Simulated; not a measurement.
# 1T-SbTeI 5 layers from above and from the side

1T-SbTeI 5 layers; a = 4.244 Å in the plane. This is the relaxed structure, by PBE with D3(BJ) dispersion.

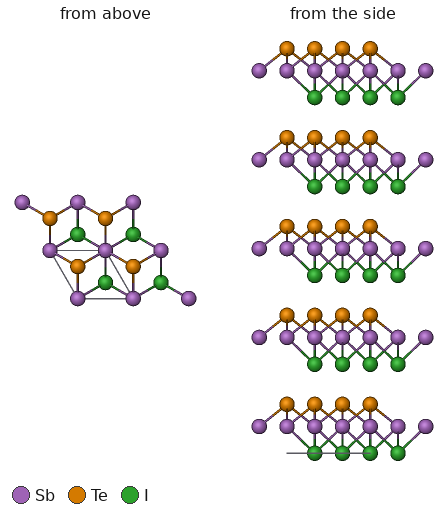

Five layers lie on one another. The gap between them, from the highest nuclei of one to the lowest of the next, measures 3.05, 3.06 or 3.07 Å, and no bonds cross it. The closest atoms on its two sides are 3.92 Å apart. Each Sb has three Te and three I neighbours, 2.98–3.20 Å away, at the corners of a distorted octahedron. Each Te has three Sb neighbours, 2.98 Å away. Around each I lie three Sb, 3.19–3.20 Å away. Seen from above, the upper and lower neighbours of Sb show at different places, turned by about 60°, which tells the octahedron from a prism.

Measured cost: 32 min on 4 threads of Arm Neoverse V2, shared host (cell relaxation, PBE-D3(BJ), SbTeI, 15 atoms, k-mesh 12×12×1, cutoff 420 eV).
